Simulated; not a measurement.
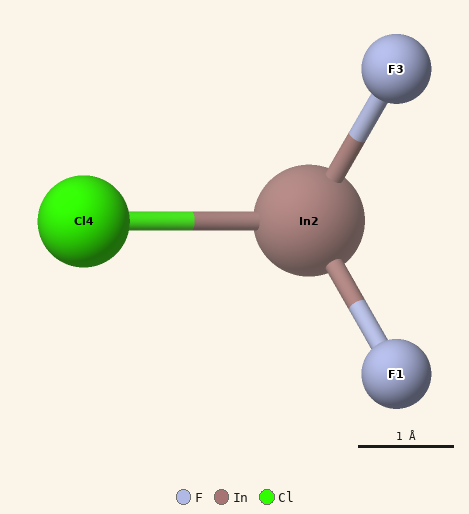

The structure as given in the input (ball-and-stick view, seen on its broad side; atoms are numbered from 1 in the order of the input). Sticks mark near contacts. Bond lengths as drawn: Cl–In 2.51 Å and F–In 2.03 Å.

Run report: InClF2 (charge −1), single-point calculation

System: InClF2, charge −1, multiplicity 2.
Method: B3LYP/def2-TZVP, UKS, core potentials def2-TZVP.

The geometry was optimised with B3LYP/def2-SVP.

Output
```
Functional definition: B3LYP
  name "B3LYP"
  parameter a0 = 0.2
  parameter ax = 0.72
  parameter ac = 0.81
  exchange = (1 - a0 - ax)*slater_x + ax*b88_x + a0*exact_x
  correlation = (1 - ac)*vwn_rpa_c + ac*lyp_c
1040 factors; their error is unknown
mean field evaluation 1: about -23140.0308 eV, gradient 1.1e1 eV
mean field evaluation 2: about -23139.5334 eV, gradient 1.8e1 eV
mean field evaluation 4: about -23140.5435 eV, gradient 1.1e0 eV
mean field evaluation 8: about -23140.5532 eV, gradient 2.2e-2 eV
mean field evaluation 16: about -23140.6395 eV, gradient 1.3e-4 eV
mean field -23140.63950022 eV, -850.4028163443 hartree, gradient 1.4e-5 eV, S^2 0.751935; 0 other end points of the search recorded, 0 dependent functions left out
reference -23140.63977365 eV, -850.4028263925 hartree; 29, 28 occupied and 120, 121 virtual orbitals, 1040 factors
Total energy: -23140.63977365 eV, -850.4028263925 hartree
```

This output came from the following input.

Input
```yaml
crystal:
  periodic: [false, false, false]
  atoms:
    - {symbol: F, position_ang: [0.730667, 0.725100, 1.629089]}
    - {symbol: In, position_ang: [-0.372494, -0.380177, 0.334871]}
    - {symbol: F, position_ang: [0.971840, -1.589886, -0.583265]}
    - {symbol: Cl, position_ang: [-1.274513, 1.184663, -1.400895]}
basis:
  gaussian:
    orbitals: def2-TZVP
total_charge: -1
magnetization:
  spin_polarized: true
  initial_magnetization: 1
hamiltonian:
  xc: {name: B3LYP}
```

Run as:
```bash
dft run run.yaml --threads 1 --pin off --max-ram 3480MiB --events-out events.jsonl --progress --plain --runs-dir runs
```

Results in brief

```csv
quantity,value
outcome,converged
total energy,−850.402826 hartree
basis functions,149
⟨S²⟩,0.752
SCF solution under orbital rotations,stable
hardware,"1 thread of Arm Neoverse V1, 24 GiB of memory available, shared host"
wall time,9.9 s
peak memory,0.39 GiB
```
